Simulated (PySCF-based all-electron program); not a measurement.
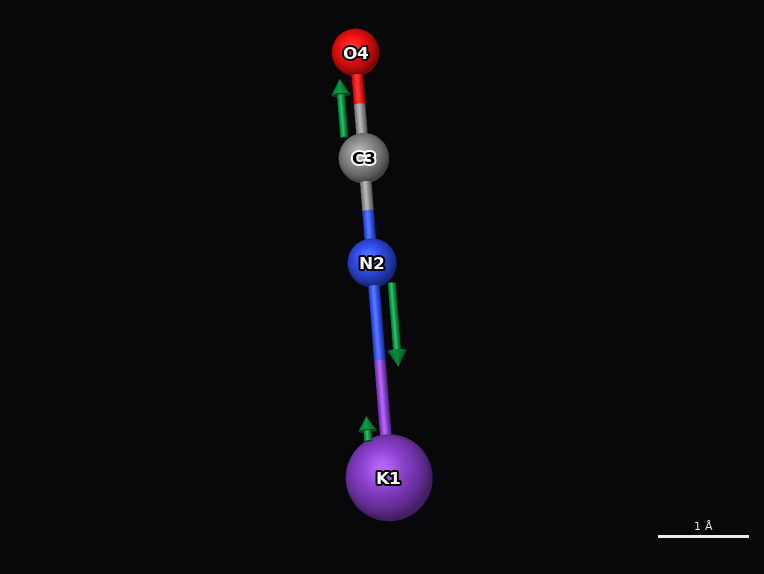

Arrows show the forces on the atoms, 0.7 Å of arrow for 1 eV/Å; forces under a tenth of the largest aren't drawn. Level of theory: PBE, all-electron, scalar-relativistic (Koelling-Harmon), large uncontracted Gaussian sets (PySCF-based all-electron program).

**On which atom is the force largest, and how large is it?**

On N2: 1.36 eV/Å.

**Along which bond is the force strongest?**

N2–C3, now 1.195 Å: the forces push its atoms apart, so a first step downhill lengthens it.

List the force components in the frame of the picture (x right, y up, z towards the viewer), in eV/Å.

```tsv
atom	Fx	Fy	Fz
K1	−0.03	0.40	−0.08
N2	0.11	−1.33	0.27
C3	−0.07	0.93	−0.19
O4	0.00	0.01	0.00
```
